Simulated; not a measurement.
**BN₃H₆: molecular dynamics (part 2 of 2)**

Continued. System: BN₃H₆. Method: RKS BHLYP-D4/6-31G*. It belongs to a series of runs on one base structure; here: dynamics from the start.

Geometry of the input (Å):
```
B  -0.0001  0.0117  -0.0010
N  -0.0135  0.1416  1.4187
H  -0.8359  -0.0310  1.9601
H  0.8240  0.0794  1.9608
N  1.2438  0.0242  -0.7057
H  1.2657  0.1766  -1.6944
H  2.0755  0.3580  -0.2605
N  -1.2242  -0.1137  -0.7208
H  -2.0926  -0.3038  -0.2638
H  -1.2427  -0.3431  -1.6935
```

### The program's output, continued
```
md step    99: t =    49.50 fs  T =   261.4 K  F+E_penalty+E_count = -5243.95340941 eV  E_kin = 0.337825 eV  (24 SCF iters, 3 dispersion substeps)
md step   100: t =    50.00 fs  T =   256.0 K  F+E_penalty+E_count = -5243.94946793 eV  E_kin = 0.330844 eV  (24 SCF iters, 3 dispersion substeps)
md step   101: t =    50.50 fs  T =   238.8 K  F+E_penalty+E_count = -5243.92595283 eV  E_kin = 0.308615 eV  (24 SCF iters, 3 dispersion substeps)
md step   102: t =    51.00 fs  T =   210.4 K  F+E_penalty+E_count = -5243.89142193 eV  E_kin = 0.271943 eV  (24 SCF iters, 3 dispersion substeps)
md step   103: t =    51.50 fs  T =   190.8 K  F+E_penalty+E_count = -5243.85671923 eV  E_kin = 0.246603 eV  (24 SCF iters, 3 dispersion substeps)
md step   104: t =    52.00 fs  T =   175.6 K  F+E_penalty+E_count = -5243.83354231 eV  E_kin = 0.227019 eV  (23 SCF iters, 3 dispersion substeps)
md step   105: t =    52.50 fs  T =   168.9 K  F+E_penalty+E_count = -5243.83441965 eV  E_kin = 0.218364 eV  (24 SCF iters, 3 dispersion substeps)
md step   106: t =    53.00 fs  T =   182.9 K  F+E_penalty+E_count = -5243.85940764 eV  E_kin = 0.236431 eV  (23 SCF iters, 3 dispersion substeps)
md step   107: t =    53.50 fs  T =   214.0 K  F+E_penalty+E_count = -5243.89571307 eV  E_kin = 0.276667 eV  (23 SCF iters, 3 dispersion substeps)
md step   108: t =    54.00 fs  T =   230.4 K  F+E_penalty+E_count = -5243.93021837 eV  E_kin = 0.297876 eV  (23 SCF iters, 3 dispersion substeps)
md step   109: t =    54.50 fs  T =   246.8 K  F+E_penalty+E_count = -5243.95101461 eV  E_kin = 0.319039 eV  (23 SCF iters, 3 dispersion substeps)
md step   110: t =    55.00 fs  T =   236.1 K  F+E_penalty+E_count = -5243.95213764 eV  E_kin = 0.305223 eV  (23 SCF iters, 3 dispersion substeps)
md step   111: t =    55.50 fs  T =   216.0 K  F+E_penalty+E_count = -5243.93993653 eV  E_kin = 0.279196 eV  (24 SCF iters, 3 dispersion substeps)
md step   112: t =    56.00 fs  T =   202.4 K  F+E_penalty+E_count = -5243.92725282 eV  E_kin = 0.261599 eV  (24 SCF iters, 3 dispersion substeps)
these checks for a lower state are left out or cut short: starts, cluster_reference, orbital_swaps, neighbouring_geometries, increment
851 factors; integrals over basis functions are off by at most 4.3e-4 eV
mean field -5243.76994907 eV, -192.7049912732 hartree, gradient 2.6e-5 eV, S^2 0.000000; 0 other end points of the search recorded, 0 dependent functions left out
the calculation of the forces begins
reference -5243.77007909 eV, -192.7049960514 hartree; 16, 16 occupied and 56, 56 virtual orbitals, 851 factors
851 factors; integrals over basis functions are off by at most 4.3e-4 eV
mean field evaluation 672: about -5243.7699 eV, gradient 1.6e-4 eV
mean field -5243.76994907 eV, -192.7049912732 hartree, gradient 2.6e-5 eV, S^2 0.000000; 1 other end points of the search recorded, 0 dependent functions left out
the calculation of the forces begins
reference -5243.77007909 eV, -192.7049960514 hartree; 16, 16 occupied and 56, 56 virtual orbitals, 851 factors
md step   113: t =    56.50 fs  T =   196.1 K  F+E_penalty+E_count = -5243.92480336 eV  E_kin = 0.253458 eV  (24 SCF iters, 3 dispersion substeps)
```

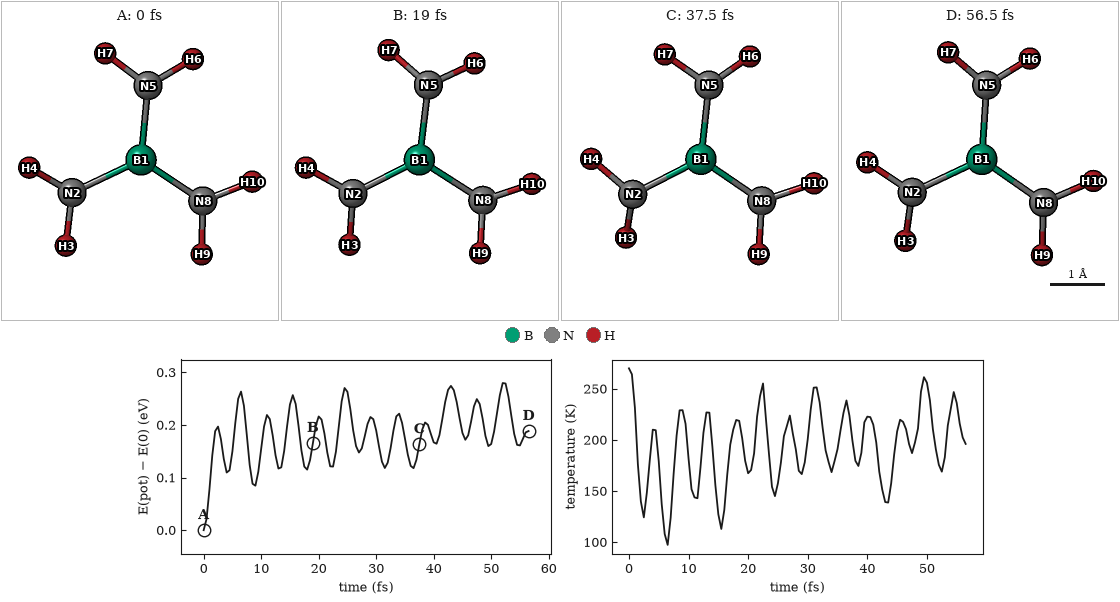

Fig. 1: Frames of the molecular dynamics (ball-and-stick, seen on its broad side) above the curves, on which the letters mark them. The trajectory kept here has 114 frames over 56.5 fs. The temperature starts at 270 K, ranges from 97 to 270 K and averages 203 K over the second half. The potential energy ends 0.188 eV above its first value. After an unweighted best fit of the last frame on the first, the root-mean-square displacement is 0.14 Å.

```
Total energy: -5243.92493338 eV, -192.7106868418 hartree
Atom 0 at    -0.105632     0.057308    -0.069357 Å, force    -0.120185     0.021279     0.911171 eV/Å
Atom 1 at    -0.273382     0.219031     1.351889 Å, force    -1.113335     0.271545     0.124907 eV/Å
Atom 2 at    -1.207033     0.470815     1.705710 Å, force     1.288842    -0.332921    -0.194607 eV/Å
Atom 3 at     0.485814     0.541957     1.932628 Å, force    -0.447820    -0.027402    -0.218028 eV/Å
Atom 4 at     1.215712     0.094947    -0.589955 Å, force    -1.024605    -0.216183     0.465095 eV/Å
Atom 5 at     1.380594     0.152718    -1.537373 Å, force     0.204176    -0.046849    -2.094954 eV/Å
Atom 6 at     2.055047     0.208952    -0.100218 Å, force     0.640592     0.162719     0.996389 eV/Å
Atom 7 at    -1.249742    -0.203573    -0.892453 Å, force    -1.051283     0.214901    -0.610775 eV/Å
Atom 8 at    -2.234464    -0.128515    -0.576578 Å, force     1.655634    -0.080588    -0.344320 eV/Å
Atom 9 at    -1.186106    -0.261158    -1.909771 Å, force    -0.032015     0.033500     0.965123 eV/Å
Dipole moment:    -0.006469     0.261440    -0.104183 e Å
```

### Trajectory as extended XYZ (Å, eV, eV/Å), 10 of the 114 frames kept, from step=0 to step=113
```
10
Properties=species:S:1:pos:R:3:forces:R:3 step=0 time_fs=0.0 energy=-5244.11322 temperature=270.0
B    -0.0001    0.0117   -0.0010    0.0000  -0.0002  -0.0008
N    -0.0135    0.1416    1.4187   -0.0005   0.0001   0.0005
H    -0.8359   -0.0310    1.9601   -0.0002  -0.0002   0.0003
H     0.8240    0.0794    1.9608    0.0004   0.0004   0.0001
N     1.2438    0.0242   -0.7057    0.0004  -0.0006  -0.0001
H     1.2657    0.1766   -1.6944   -0.0002   0.0006   0.0000
H     2.0755    0.3580   -0.2605    0.0002   0.0000   0.0001
N    -1.2242   -0.1137   -0.7208    0.0004   0.0001   0.0004
H    -2.0926   -0.3038   -0.2638   -0.0004   0.0002   0.0000
H    -1.2427   -0.3431   -1.6935   -0.0001  -0.0002  -0.0005
10
Properties=species:S:1:pos:R:3:forces:R:3 step=13 time_fs=6.5 energy=-5243.84979 temperature=97.3
B    -0.0011    0.0195   -0.0267    0.3782   0.0693   1.6254
N    -0.0333    0.1388    1.4264    0.3385   0.1360  -1.6215
H    -0.8444    0.0310    1.9570   -1.3736  -0.1168   0.4007
H     0.7357    0.1426    2.0414    0.9797   0.0065   0.0461
N     1.2502    0.0065   -0.6989   -0.0552   0.1179  -1.9799
H     1.2682    0.1158   -1.7452    0.1585  -0.0464   2.1603
H     2.0022    0.4617   -0.2275    0.3839   0.0433  -0.2443
N    -1.2103   -0.0947   -0.7389   -0.2228   1.0257   2.8494
H    -2.0190   -0.3255   -0.1959   -0.2129  -0.1424  -0.4928
H    -1.1683   -0.4276   -1.6270   -0.3744  -1.0931  -2.7434
10
Properties=species:S:1:pos:R:3:forces:R:3 step=25 time_fs=12.5 energy=-5243.97097 temperature=207.0
B     0.0024    0.0279   -0.0095    0.4339  -0.1681   0.1837
N    -0.0572    0.1398    1.4197   -1.1723  -0.0121  -0.6435
H    -0.9771    0.1206    1.8609    1.0729   0.0923  -0.0536
H     0.7297    0.2146    2.0264   -0.0443   0.0022   0.1197
N     1.2549   -0.0014   -0.6998    0.2626   0.1722   1.2357
H     1.3060    0.0953   -1.6753   -0.2190   0.0724  -1.0453
H     2.0017    0.5138   -0.2793    0.2498  -0.1091   0.1256
N    -1.2012   -0.0723   -0.7648   -1.4073  -1.2723  -1.0305
H    -2.0288   -0.3878   -0.2719    0.3126   0.3315   0.0021
H    -1.2290   -0.5698   -1.6733    0.5110   0.8911   1.1061
10
Properties=species:S:1:pos:R:3:forces:R:3 step=38 time_fs=19.0 energy=-5243.94750 temperature=201.8
B    -0.0005    0.0261    0.0044    0.1004  -0.0235  -1.7340
N    -0.0922    0.1392    1.3901   -0.5906   0.3157   1.3981
H    -1.0195    0.2726    1.8029    1.1833  -0.0913  -0.0701
H     0.7022    0.3088    1.9987   -0.7453  -0.0796  -0.3341
N     1.2652    0.0099   -0.6911   -0.0164   0.1135   1.7661
H     1.2422    0.1001   -1.6608   -0.0492   0.1302  -1.4786
H     2.0504    0.5193   -0.3147   -0.2317  -0.2778   0.0085
N    -1.2175   -0.0572   -0.7966    0.5933  -1.0683  -1.2280
H    -2.0309   -0.3904   -0.3247   -0.3263  -0.0305   0.2269
H    -1.1597   -0.5783   -1.7022    0.0824   1.0116   1.4452
10
Properties=species:S:1:pos:R:3:forces:R:3 step=50 time_fs=25.0 energy=-5243.85013 temperature=157.6
B    -0.0129    0.0226   -0.0226   -0.1564   0.4659  -0.1163
N    -0.1359    0.1438    1.3787    1.1688  -0.3252  -0.0917
H    -0.9647    0.4149    1.7982   -1.7754   0.3223   0.5535
H     0.6139    0.3972    1.9758    0.6395  -0.0013   0.0379
N     1.2723    0.0194   -0.6689   -0.8400   0.0740  -2.0773
H     1.1655    0.1435   -1.7054    0.7345  -0.1438   1.8365
H     2.1012    0.4612   -0.3039   -0.3988  -0.1332  -0.0880
N    -1.2264   -0.0637   -0.8181    1.3678   1.2109   2.3344
H    -2.0482   -0.3492   -0.3417   -0.4673  -0.3318  -0.0918
H    -1.0760   -0.4720   -1.6718   -0.2726  -1.1378  -2.2973
10
Properties=species:S:1:pos:R:3:forces:R:3 step=63 time_fs=31.5 energy=-5243.99503 temperature=251.4
B    -0.0357    0.0327   -0.0491    0.2521   0.2911   1.2632
N    -0.1766    0.1539    1.3819   -0.3452  -0.0573  -0.5560
H    -1.0239    0.5305    1.7757    0.1713  -0.2031  -0.1965
H     0.6134    0.4819    1.8752    0.5620   0.2146   0.5208
N     1.2582    0.0275   -0.6611   -0.5307  -0.0919  -1.0085
H     1.2840    0.2036   -1.6503   -0.0879  -0.2294   0.0110
H     2.0898    0.3947   -0.2719    0.3004   0.1768   0.7398
N    -1.2091   -0.0782   -0.8226   -1.8607  -0.7547  -0.5406
H    -2.1163   -0.3798   -0.4265    1.4116   0.5185  -0.2073
H    -1.1531   -0.4288   -1.7614    0.1272   0.1353  -0.0260
10
Properties=species:S:1:pos:R:3:forces:R:3 step=75 time_fs=37.5 energy=-5243.95012 temperature=199.3
B    -0.0458    0.0470   -0.0430   -0.0869  -0.1499  -0.5055
N    -0.2027    0.1639    1.3773    0.1232   0.8843   0.5503
H    -1.0784    0.5998    1.7104    1.2656  -0.5479  -0.2865
H     0.6269    0.5567    1.8272   -0.9481  -0.2379   0.0592
N     1.2422    0.0403   -0.6641    0.1733  -0.0396   2.2040
H     1.3927    0.2178   -1.6041   -0.0111   0.1673  -1.7516
H     2.0352    0.3389   -0.1239   -0.0804  -0.0919  -0.0608
N    -1.2088   -0.1105   -0.8310   -0.4697  -0.2874  -1.7292
H    -2.0809   -0.3315   -0.3986   -0.1257  -0.0188   0.0184
H    -1.2113   -0.3480   -1.8374    0.1598   0.3219   1.5018
10
Properties=species:S:1:pos:R:3:forces:R:3 step=88 time_fs=44.0 energy=-5243.86962 temperature=157.4
B    -0.0611    0.0500   -0.0462   -0.1188  -0.2591  -1.3896
N    -0.2213    0.1806    1.3717    0.5550   0.1711   0.1750
H    -1.0471    0.6506    1.6458   -0.9018   0.0597   0.2015
H     0.5169    0.6202    1.8878    0.3323  -0.1861  -0.0529
N     1.2359    0.0570   -0.6551    0.3036   0.3708  -0.0197
H     1.4327    0.2258   -1.6577   -0.2109  -0.2809   1.6997
H     1.9777    0.2704    0.0041    0.0096  -0.0238  -1.0102
N    -1.2254   -0.1581   -0.8529    2.3670   0.5615   0.0393
H    -2.0706   -0.2455   -0.4015   -2.0672  -0.2923   0.4323
H    -1.1938   -0.2610   -1.8420   -0.2690  -0.1208  -0.0753
10
Properties=species:S:1:pos:R:3:forces:R:3 step=100 time_fs=50.0 energy=-5243.94947 temperature=256.0
B    -0.0883    0.0493   -0.0767    0.7393   0.2221   1.5558
N    -0.2433    0.1993    1.3754   -0.1827  -0.3625  -1.2255
H    -1.1129    0.6038    1.6249   -0.6036   0.0820   0.3983
H     0.4729    0.5890    1.9456    0.4305   0.1106  -0.0486
N     1.2216    0.0804   -0.6243    0.3357   0.1362  -1.2284
H     1.4368    0.2244   -1.6068   -0.3956  -0.3013   0.6366
H     2.0357    0.2288   -0.0728    0.0709   0.0884   0.3506
N    -1.2260   -0.1822   -0.8637   -1.9680   0.1195   0.8943
H    -2.1915   -0.1839   -0.5143    1.2623   0.0193  -0.0839
H    -1.2314   -0.2412   -1.8383    0.3112  -0.1142  -1.2491
10
Properties=species:S:1:pos:R:3:forces:R:3 step=113 time_fs=56.5 energy=-5243.92480 temperature=196.1
B    -0.1056    0.0573   -0.0694   -0.1202   0.0213   0.9112
N    -0.2734    0.2190    1.3519   -1.1133   0.2715   0.1249
H    -1.2070    0.4708    1.7057    1.2888  -0.3329  -0.1946
H     0.4858    0.5420    1.9326   -0.4478  -0.0274  -0.2180
N     1.2157    0.0949   -0.5900   -1.0246  -0.2162   0.4651
H     1.3806    0.1527   -1.5374    0.2042  -0.0468  -2.0950
H     2.0550    0.2090   -0.1002    0.6406   0.1627   0.9964
N    -1.2497   -0.2036   -0.8925   -1.0513   0.2149  -0.6108
H    -2.2345   -0.1285   -0.5766    1.6556  -0.0806  -0.3443
H    -1.1861   -0.2612   -1.9098   -0.0320   0.0335   0.9651
```

### Results in brief

| quantity | value |
| --- | --- |
| outcome | finished |
| mean temperature over the second half | 203 K |
| trajectory | 113 steps, 56.5 fs |
| ensemble | nvt_langevin |
| temperature in the input | 300.0 K |
| time step | 0.5 fs |
| potential energy (last step) | −5243.9249 eV |
| mean-field energy (last step) | −5243.7701 eV |
| largest force (length of the vector) (last step) | 2.105 eV/Å |
| wall time | 3.4 min |
| peak memory | 0.15 GiB |

### Notes

So short a trajectory is not equilibrated. The logged temperature at the start can lie below the typed one, since it is counted over all degrees of freedom. The mean temperature stays far from the 300 K of the thermostat over the second half: the run isn't equilibrated.

Hardware used: one thread of Intel Xeon Platinum 8488C (Sapphire Rapids). The host was shared with other jobs. The program was a development build.
